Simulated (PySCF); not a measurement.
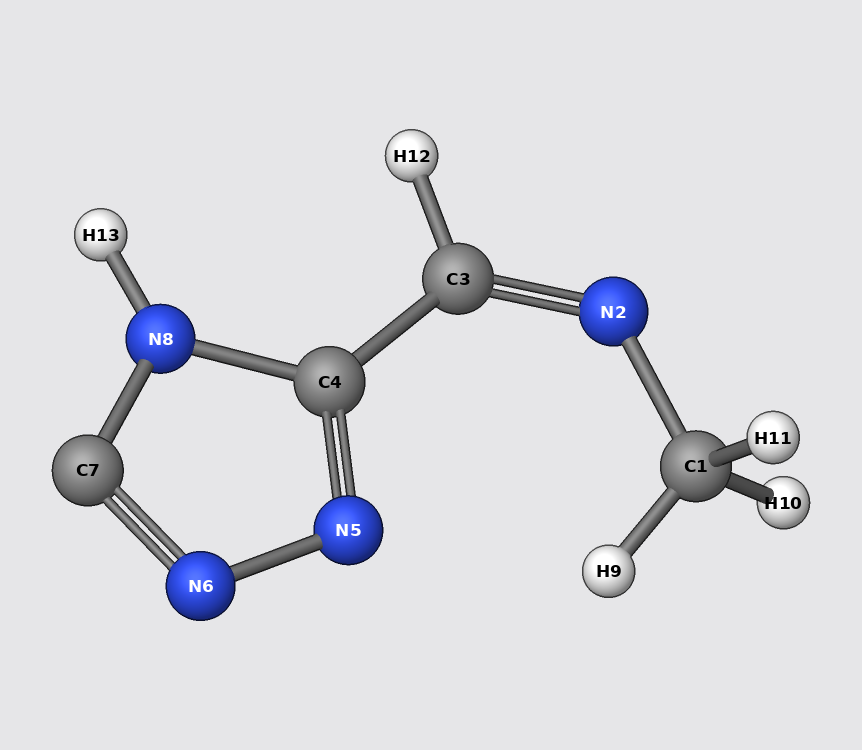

The questions are on Mulliken spin populations. State: neutral, doublet. The geometry was computed by an optimisation with GFN2-xTB. No frequency run is at hand to confirm it as a minimum. Level of theory: UKS B3LYP, pcH-1 on C H N, non-relativistic (PySCF 2.14.0).

### Which atom carries the largest spin population?

C7 (0.93 e).

### Which atom has the lowest spin population?

N6 (−0.03 e); a negative value comes from spin polarisation.

List the Mulliken spin populations.

```
atom  value (e)
  C1       0.00
  N2      −0.01
  C3       0.01
  C4       0.00
  N5       0.10
  N6      −0.03
  C7       0.93
  N8      −0.01
  H9       0.00
 H10       0.00
 H11       0.00
 H12       0.00
 H13       0.00
```

Mulliken values depend strongly on the basis set.

Cost: the PySCF run behind this (13 atoms in its input) took 64 s on one thread of Arm Neoverse V1, with a peak memory of 0.98 GiB. The host was shared, so the time is rough.
